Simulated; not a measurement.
# 1T-GeI₂ monolayer: how its atoms lie

1T-GeI₂ monolayer; a = 4.217 Å in the plane. Cell and atoms were relaxed with PBE with D3(BJ) dispersion.

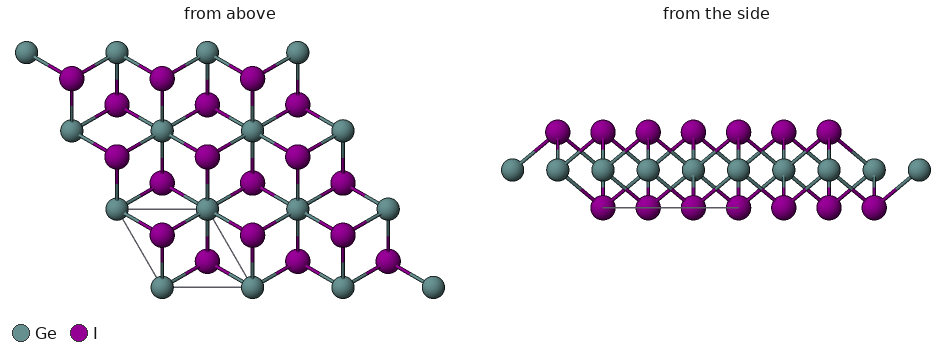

From bottom to top the planes hold I, Ge, I, and the layer measures 3.52 Å from the lowest to the highest nuclei. Each Ge has six I neighbours, 3.01 Å away, at the corners of an octahedron. Around each I lie three Ge, 3.01 Å away. Seen from above, the upper and lower neighbours of Ge show at different places, turned by about 60°, which tells the octahedron from a prism.

The run (cell relaxation, PBE-D3(BJ), GeI2, 3 atoms, k-mesh 12×12×1, cutoff 420 eV) took 91 s on 2 threads of Arm Neoverse V1, shared host.
